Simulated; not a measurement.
# Run report: CH6FSn, molecular dynamics (part 3 of 3)

Continued. System: CH6FSn, multiplicity 2. Method: UHF/def2-SVP. It belongs to a series of runs on one base structure; here: dynamics from the highest image of the converged band.

Geometry of the input (Å):
```
H  -0.2186  -0.1222  -0.1490
Sn 0.8211  1.4206  0.0731
C  -0.9560  -1.5351  -0.1427
F  -0.2851  -2.2562  0.7513
H  2.4828  1.0070  0.0485
H  0.5104  2.5489  -1.1807
H  0.4483  2.1516  1.5773
H  -1.9674  -1.3080  0.1775
H  -0.8353  -1.9064  -1.1552
```

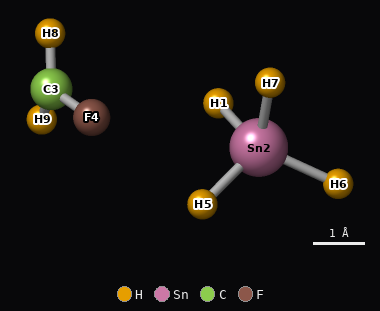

**Figure 1.** The geometry at step 114 of the log (ball-and-stick view, seen at a tilt; atoms are numbered from 1 in the order of the input).

Trajectory as extended XYZ, continued:
```
9
Properties=species:S:1:pos:R:3:forces:R:3 step=19 time_fs=9.5 energy=-9630.31038 temperature=337.9
H    -0.2836    0.1114   -0.1710    0.3374   0.4474  -0.2681
Sn    0.8244    1.4252    0.0707   -0.2155   0.4846   0.2207
C    -0.9833   -1.5734   -0.1321   -0.7537  -1.2239   0.1498
F    -0.2816   -2.2638    0.7546    0.1895   0.1501   0.3560
H     2.4417    0.8878    0.0178    0.0128  -0.0188   0.1385
H     0.6554    2.7367   -1.0122   -0.0180  -0.0936  -0.2351
H     0.3080    2.0890    1.5638    0.3039  -0.0472   0.1737
H    -2.0260   -1.4669    0.1393   -0.0581   0.2370   0.2032
H    -0.8020   -1.9313   -1.1227    0.2016   0.0644  -0.7386
9
Properties=species:S:1:pos:R:3:forces:R:3 step=29 time_fs=14.5 energy=-9630.36840 temperature=403.0
H    -0.2521    0.3112   -0.2672   -1.1657  -1.1106  -0.7288
Sn    0.8257    1.4295    0.0696    1.2754   1.4076   1.0704
C    -1.0164   -1.6236   -0.1367   -0.1674  -1.2174  -0.5747
F    -0.2768   -2.2658    0.7626    0.0378   0.1705  -0.0548
H     2.4180    0.8227    0.0423    0.0197  -0.0404   0.1122
H     0.7422    2.7539   -0.9331   -0.0081   0.5541  -0.6489
H     0.3279    2.0351    1.5907    0.2633  -0.0326   0.2062
H    -2.0462   -1.4837    0.1909    0.1988  -0.0004  -0.2985
H    -0.7431   -1.8827   -1.1818   -0.4539   0.2691   0.9167
9
Properties=species:S:1:pos:R:3:forces:R:3 step=38 time_fs=19.0 energy=-9630.56907 temperature=623.7
H    -0.3825    0.3475   -0.4750    0.4290   0.5090   0.0172
Sn    0.8284    1.4354    0.0702   -0.1702   0.8555  -0.1404
C    -1.0501   -1.6893   -0.1443   -0.2674  -0.4835   1.4652
F    -0.2719   -2.2658    0.7693   -0.0597   0.1390  -0.2956
H     2.3982    0.7560    0.0856   -0.1140  -0.0558  -0.0272
H     0.8188    2.8495   -0.9699    0.0714  -0.4732   0.3041
H     0.3980    1.9778    1.6505    0.1034  -0.1288  -0.1556
H    -2.0515   -1.4934    0.1936   -0.2222  -0.0395  -0.1162
H    -0.7449   -1.7953   -1.1452    0.2297  -0.3228  -1.0514
9
Properties=species:S:1:pos:R:3:forces:R:3 step=48 time_fs=24.0 energy=-9630.57661 temperature=632.8
H    -0.4520    0.4746   -0.7015    0.9270   0.7636   0.6279
Sn    0.8313    1.4437    0.0706   -0.5114   0.3086  -0.8154
C    -1.0893   -1.7721   -0.1388   -0.2322  -0.1939  -1.0106
F    -0.2671   -2.2641    0.7738   -0.1144   0.1115  -0.1421
H     2.3535    0.6681    0.1264   -0.0889  -0.1102  -0.1759
H     0.9187    2.8679   -0.9551    0.0914  -0.4051   0.4572
H     0.4948    1.8892    1.6891   -0.2041  -0.0310  -0.1110
H    -2.0984   -1.5120    0.1751    0.3925  -0.2059   0.0496
H    -0.7424   -1.7632   -1.1903   -0.2600  -0.2377   1.1204
9
Properties=species:S:1:pos:R:3:forces:R:3 step=57 time_fs=28.5 energy=-9630.63605 temperature=698.3
H    -0.3596    0.7201   -0.8017   -0.7306  -0.6260  -0.1512
Sn    0.8332    1.4517    0.0698    0.9458   0.0721   0.4490
C    -1.1275   -1.8520   -0.1420   -0.2695  -0.5507   0.9873
F    -0.2642   -2.2613    0.7761   -0.2213   0.1955  -0.0322
H     2.2949    0.5675    0.1297   -0.0435  -0.1160  -0.2124
H     1.0309    2.8201   -0.8615    0.3108   0.8229  -0.1809
H     0.5441    1.8024    1.7028   -0.3727   0.0789   0.0911
H    -2.1082   -1.5588    0.1767   -0.1161   0.0443   0.2856
H    -0.7580   -1.7725   -1.1173    0.4971   0.0790  -1.2363
9
Properties=species:S:1:pos:R:3:forces:R:3 step=67 time_fs=33.5 energy=-9630.74170 temperature=814.8
H    -0.3885    0.8839   -0.9308   -0.3958  -0.3478   0.1338
Sn    0.8370    1.4608    0.0695    0.8213   0.3276  -0.0903
C    -1.1700   -1.9499   -0.1401    0.3023  -0.2559  -0.8035
F    -0.2635   -2.2558    0.7783   -0.2046   0.1876   0.0283
H     2.2157    0.4328    0.0863   -0.1670   0.0191  -0.1814
H     1.2199    2.9118   -0.7725    0.1421   0.0595   0.3006
H     0.5180    1.7213    1.7283   -0.3324   0.0612  -0.1548
H    -2.1353   -1.5989    0.2336    0.5300  -0.0296  -0.2323
H    -0.7370   -1.7835   -1.1489   -0.6960  -0.0217   0.9997
9
Properties=species:S:1:pos:R:3:forces:R:3 step=76 time_fs=38.0 energy=-9630.75121 temperature=825.9
H    -0.4969    0.9550   -1.0221    0.7775   0.2945   0.9001
Sn    0.8418    1.4696    0.0692   -0.0710   0.5198  -1.0844
C    -1.2024   -2.0449   -0.1447   -0.0365  -0.5059   1.5156
F    -0.2651   -2.2490    0.7804   -0.1879   0.0504  -0.1844
H     2.1136    0.3138    0.0108   -0.1506   0.1128  -0.0939
H     1.4167    3.0164   -0.6430   -0.3239  -0.8999   0.5491
H     0.4278    1.6612    1.7243   -0.1818   0.0392  -0.2588
H    -2.1115   -1.6292    0.2613   -0.1311   0.0561  -0.1300
H    -0.8065   -1.7800   -1.0807    0.3052   0.3330  -1.2132
9
Properties=species:S:1:pos:R:3:forces:R:3 step=86 time_fs=43.0 energy=-9630.84551 temperature=929.4
H    -0.4757    1.0870   -0.9508    0.0139   0.1488   0.0036
Sn    0.8472    1.4802    0.0671    0.0377  -0.1118  -0.0840
C    -1.2338   -2.1549   -0.1351    0.3317   1.4640  -0.4611
F    -0.2692   -2.2410    0.7804   -0.1806  -0.1761  -0.3752
H     1.9712    0.2041   -0.0923    0.0621   0.0622   0.0568
H     1.5742    2.9624   -0.3922   -0.0771  -0.0691  -0.0285
H     0.2876    1.6029    1.6712   -0.0005  -0.0034   0.0658
H    -2.1176   -1.6493    0.2707    0.0939  -0.5196  -0.1641
H    -0.8745   -1.7592   -1.1201   -0.2812  -0.7952   0.9867
9
Properties=species:S:1:pos:R:3:forces:R:3 step=95 time_fs=47.5 energy=-9630.70080 temperature=770.6
H    -0.4563    1.2385   -0.8852   -0.9486   0.0686  -1.0177
Sn    0.8521    1.4896    0.0650    0.3403  -0.7804   1.0726
C    -1.2555   -2.2357   -0.1274   -0.4277   0.8380   1.7441
F    -0.2748   -2.2355    0.7765   -0.1747  -0.2752  -0.3554
H     1.8511    0.1206   -0.1755    0.0900   0.1209   0.1376
H     1.7029    2.8940   -0.1629    0.3377   0.6720  -0.3104
H     0.1609    1.5494    1.6300    0.2091  -0.0748   0.1291
H    -2.1475   -1.7453    0.2661   -0.0976  -0.5785   0.0543
H    -0.9602   -1.8537   -1.0604    0.6715   0.0095  -1.4542
9
Properties=species:S:1:pos:R:3:forces:R:3 step=105 time_fs=52.5 energy=-9630.74880 temperature=822.9
H    -0.5739    1.4334   -0.9866    0.8764   0.3242   0.1711
Sn    0.8578    1.4988    0.0643   -0.7782   0.0563   0.1309
C    -1.2794   -2.3077   -0.1025    0.3937   0.7125  -1.1659
F    -0.2833   -2.2324    0.7684   -0.1590  -0.0631  -0.0267
H     1.7362    0.0576   -0.2395    0.0543   0.2230   0.0696
H     1.8891    2.9191    0.0282   -0.4954  -0.5482  -0.2572
H     0.0686    1.4748    1.6054    0.3672  -0.0532  -0.1051
H    -2.2345   -1.9561    0.2840    0.1589  -0.1708  -0.0118
H    -0.9710   -2.0125   -1.1409   -0.4178  -0.4806   1.1952
9
Properties=species:S:1:pos:R:3:forces:R:3 step=114 time_fs=57.0 energy=-9630.75169 temperature=826.5
H    -0.5419    1.6662   -1.0679    1.1373   0.1090   0.5089
Sn    0.8619    1.5070    0.0641   -0.9675   0.3754  -0.2499
C    -1.2958   -2.3632   -0.0901   -0.8356  -0.2907   1.3758
F    -0.2926   -2.2304    0.7605   -0.1365   0.0830   0.1178
H     1.6467    0.0408   -0.2835    0.1631   0.0275  -0.0669
H     1.9761    2.8603    0.1461   -0.4871  -0.5017  -0.2681
H     0.0541    1.3968    1.5707    0.1750  -0.0079   0.0834
H    -2.3025   -2.1684    0.3084    0.7445  -0.0302  -0.2050
H    -1.0241   -2.2280   -1.0947    0.2070   0.2357  -1.2961
9
Properties=species:S:1:pos:R:3:forces:R:3 step=124 time_fs=62.0 energy=-9630.82560 temperature=907.8
H    -0.2878    1.9531   -1.0711   -0.3391   0.1368  -0.4563
Sn    0.8646    1.5166    0.0635   -0.3447  -0.7988   0.3785
C    -1.3175   -2.4281   -0.0689    0.4840  -0.2774  -1.4536
F    -0.3047   -2.2273    0.7529   -0.1930   0.0621  -0.0032
H     1.5813    0.0302   -0.3468    0.1056  -0.0138  -0.1298
H     1.9932    2.7123    0.2234    0.6867   0.6719   0.0211
H     0.0741    1.3075    1.5523   -0.0889   0.0141   0.1887
H    -2.3116   -2.4088    0.3336   -0.1255   0.1143   0.2790
H    -1.0783   -2.4403   -1.1540   -0.1850   0.0907   1.1755
9
Properties=species:S:1:pos:R:3:forces:R:3 step=133 time_fs=66.5 energy=-9630.80859 temperature=889.0
H    -0.0904    2.2351   -1.1368   -0.3817  -0.1024  -0.1372
Sn    0.8665    1.5242    0.0635    0.4092  -0.2516   0.3539
C    -1.3322   -2.4917   -0.0631   -1.2086   0.0755   1.6083
F    -0.3177   -2.2240    0.7459   -0.2621  -0.0915  -0.3073
H     1.5425    0.0222   -0.4286   -0.0881   0.2133  -0.0989
H     2.1082    2.6727    0.2916    0.1572  -0.0099   0.1232
H     0.0801    1.2323    1.5646   -0.0793   0.1605  -0.2408
H    -2.3303   -2.5924    0.4006    0.9780   0.1066  -0.2763
H    -1.1392   -2.6156   -1.0899    0.4754  -0.1005  -1.0249
9
Properties=species:S:1:pos:R:3:forces:R:3 step=143 time_fs=71.5 energy=-9630.67660 temperature=743.4
H     0.0547    2.5071   -1.2185    0.1445  -0.8810   0.9452
Sn    0.8694    1.5324    0.0640    0.9122   1.2783  -0.6110
C    -1.3577   -2.5603   -0.0445    0.6956   0.2732  -0.8129
F    -0.3353   -2.2214    0.7346   -0.2346  -0.1935  -0.4056
H     1.4825    0.0552   -0.5431   -0.1054   0.1002  -0.1193
H     2.2600    2.6232    0.3899   -0.7261  -0.7136  -0.0041
H     0.0653    1.1843    1.5317   -0.2122   0.2181  -0.2109
H    -2.2577   -2.7980    0.4748   -0.4438  -0.2364   0.2013
H    -1.1358   -2.8159   -1.0968   -0.0302   0.1547   1.0174
9
Properties=species:S:1:pos:R:3:forces:R:3 step=152 time_fs=76.0 energy=-9630.79703 temperature=876.2
H     0.1976    2.5959   -1.1304   -0.3386  -0.3527   0.2918
Sn    0.8734    1.5417    0.0635    0.8474   0.5645  -0.4685
C    -1.3739   -2.6179   -0.0316   -1.0899   0.0254   1.6406
F    -0.3537   -2.2210    0.7202   -0.1802  -0.1187  -0.2474
H     1.4074    0.1047   -0.6699   -0.0733  -0.1216  -0.0978
H     2.2763    2.4545    0.4832   -0.0439  -0.1686   0.1689
H     0.0086    1.1824    1.4628   -0.3825   0.0792   0.1033
H    -2.2433   -3.0047    0.5579    1.0320   0.3940  -0.7764
H    -1.1162   -2.9862   -0.9953    0.2290  -0.3015  -0.6145
9
Properties=species:S:1:pos:R:3:forces:R:3 step=162 time_fs=81.0 energy=-9630.78338 temperature=861.4
H     0.2716    2.6446   -0.9912   -0.7493   0.8357  -0.7658
Sn    0.8795    1.5527    0.0623    0.3663  -1.1620   0.4373
C    -1.3995   -2.6809   -0.0027    1.2433  -0.6761  -1.1685
F    -0.3764   -2.2217    0.7015   -0.1788   0.1649   0.0536
H     1.3043    0.1415   -0.8267   -0.1452   0.0794   0.1563
H     2.2973    2.2323    0.6303    0.5924   0.2245   0.3351
H    -0.1304    1.1997    1.3963   -0.0593   0.0258  -0.1681
H    -2.1204   -3.2058    0.5724   -0.7892  -0.1398   0.6986
H    -1.0708   -3.1959   -0.9251   -0.2802   0.6477   0.4215
9
Properties=species:S:1:pos:R:3:forces:R:3 step=171 time_fs=85.5 energy=-9630.75750 temperature=833.1
H     0.2147    2.8062   -0.9739    0.3159  -0.3124   0.3962
Sn    0.8856    1.5611    0.0618    0.1211   0.2268   0.0205
C    -1.4088   -2.7495    0.0143   -0.6043  -1.6376   1.4801
F    -0.3988   -2.2207    0.6850   -0.1647   0.3019   0.1109
H     1.1853    0.1874   -0.9405   -0.0521   0.1917   0.2327
H     2.4004    2.0646    0.8141   -0.6609  -0.1348  -0.3686
H    -0.2702    1.2213    1.3077    0.2743   0.0291  -0.2856
H    -2.1041   -3.3646    0.6633    0.6912   1.2684  -0.6838
H    -1.0632   -3.2947   -0.8381    0.0795   0.0670  -0.9023
9
Properties=species:S:1:pos:R:3:forces:R:3 step=181 time_fs=90.5 energy=-9630.75275 temperature=827.7
H     0.2131    2.9312   -0.8849    0.7411  -0.5585   0.5252
Sn    0.8926    1.5708    0.0612   -0.3739   0.7285  -0.1493
C    -1.4187   -2.8502    0.0465    1.8574   0.2485  -1.1832
F    -0.4258   -2.2164    0.6676   -0.2584   0.0865  -0.1120
H     1.0451    0.2721   -1.0227    0.1693  -0.1030  -0.0467
H     2.3877    1.8590    0.9430   -0.6251   0.0368  -0.5059
H    -0.3739    1.2487    1.1578    0.0794  -0.1077   0.1714
H    -2.0398   -3.3627    0.7141   -1.1608  -0.6922   0.9139
H    -1.0667   -3.3539   -0.8668   -0.4290   0.3610   0.3867
9
Properties=species:S:1:pos:R:3:forces:R:3 step=190 time_fs=95.0 energy=-9630.73367 temperature=807.1
H     0.3475    2.9544   -0.7128    0.2575   0.7507  -0.3645
Sn    0.8982    1.5805    0.0605   -1.2819  -0.7075  -0.2281
C    -1.4077   -2.9417    0.0699   -0.7609   0.0857   2.0636
F    -0.4527   -2.2116    0.6509   -0.2901  -0.2829  -0.3348
H     0.9498    0.3354   -1.0996    0.2433  -0.0631  -0.0708
H     2.2702    1.6798    0.9724    0.7865   0.1964   0.3378
H    -0.4475    1.2531    1.0495   -0.0188  -0.1782   0.3183
H    -2.1060   -3.4112    0.8304    1.0420   0.5222  -1.4371
H    -1.1298   -3.3619   -0.8749    0.0224  -0.3233  -0.2845
9
Properties=species:S:1:pos:R:3:forces:R:3 step=200 time_fs=100.0 energy=-9630.79366 temperature=872.9
H     0.5660    3.1221   -0.5835    0.2745   0.2590  -0.1415
Sn    0.9021    1.5902    0.0593   -1.0549  -0.6699   0.0867
C    -1.3970   -3.0384    0.1170    1.5951   1.1226  -1.5690
F    -0.4863   -2.2095    0.6286   -0.3316  -0.4437  -0.2738
H     0.8985    0.4001   -1.1944    0.2643   0.2792   0.1469
H     2.2752    1.5169    1.0563    0.1322   0.0654  -0.0736
H    -0.5204    1.2250    0.9893    0.3677   0.0616  -0.0240
H    -2.0798   -3.4258    0.7879   -1.2990  -0.8317   1.3673
H    -1.2112   -3.4077   -0.8918    0.0517   0.1574   0.4811
```

Summary:

| quantity | value |
| --- | --- |
| outcome | finished |
| mean temperature over the second half | 842 K |
| trajectory | 200 steps, 100 fs |
| ensemble | nve |
| temperature in the input | 300.0 K |
| time step | 0.5 fs |
| potential energy (last step) | −9630.7937 eV |
| mean-field energy (last step) | −9630.7937 eV |
| ⟨S²⟩ (last step) | 0.761 |
| largest force (length of the vector) (last step) | 2.503 eV/Å |
| wall time | 3.7 min (CPU time 6.8 min) |
| peak memory | 0.23 GiB |

So short a trajectory is not equilibrated.

Hardware: 2 threads of Intel Xeon at 2.6 GHz (Ice Lake). The host was shared with other jobs. The program was a development build.
